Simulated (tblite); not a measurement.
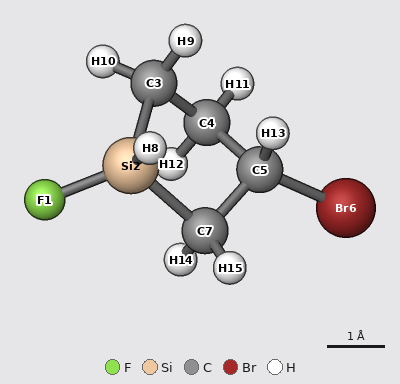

This is the input geometry for a relaxation of C₄H₈BrFSi. A ball-and-stick model, seen at a tilt.

These are results of tblite, GFN2-xTB geometry optimisation, gas phase, not measurements.

```xyz
15

F    -2.5579   -0.5528   -1.0837
Si   -1.4866   -0.1581    0.1153
C    -0.4423    1.3572   -0.2757
C     0.8752    0.6691   -0.5650
C     1.0376   -0.3620    0.5677
Br    2.7813   -1.1072    0.6821
C    -0.0336   -1.3672    0.1648
H    -2.0871   -0.0502    1.4615
H    -0.3438    1.9714    0.6295
H    -0.8305    1.8997   -1.1553
H     1.7172    1.3590   -0.6301
H     0.7065    0.0802   -1.4954
H     0.6803    0.1461    1.5028
H     0.1548   -1.7257   -0.8564
H    -0.1755   -2.1514    0.9161
```

> Predict the outcome.

The energy falls by 15.3 kcal/mol in 67 geometry steps. The atom that moves furthest after the best rigid fit is Br6 (0.56 Å). Largest moves by element: Br 0.56 Å, H 0.50 Å, C 0.19 Å, F 0.14 Å, Si 0.10 Å. Near-neighbour distances that change, for instance: C5–Br6 1.900 → 1.975 Å, F1–Si2 1.656 → 1.616 Å, C5–H13 1.123 → 1.092 Å, Si2–H8 1.478 → 1.450 Å. Among the angles between lasting bonds that change: Br6–C5–H13 114.8° → 104.7°, F1–Si2–H8 114.5° → 105.2°, C4–C5–C7 100.0° → 109.1°. Among other motions, torsion angles change about C4–C5 by about 25°. The run took 1.5 s on 1 thread of Intel(R) Xeon(R) Processor @ 2.50GHz, with other jobs on the host.

Final geometry:

```xyz
15

F    -2.4659   -0.6284   -1.1536
Si   -1.5838   -0.1708    0.1201
C    -0.4974    1.3380   -0.2858
C     0.9048    0.7552   -0.5112
C     1.0783   -0.3919    0.4738
Br    2.7977   -1.3126    0.1664
C    -0.0995   -1.3430    0.3411
H    -2.5259   -0.0612    1.2168
H    -0.4725    2.0404    0.5474
H    -0.8219    1.8989   -1.1599
H     1.6847    1.5075   -0.3811
H     0.9815    0.3633   -1.5280
H     1.1490   -0.0076    1.4937
H     0.0211   -1.9592   -0.5526
H    -0.1550   -2.0205    1.1911
```

After the run, drawn alike:

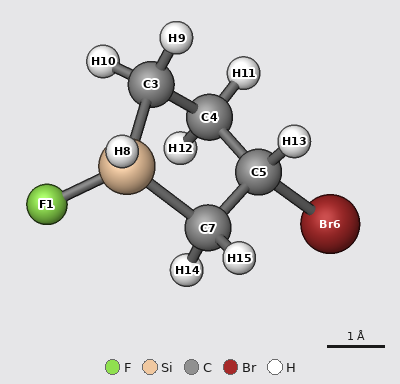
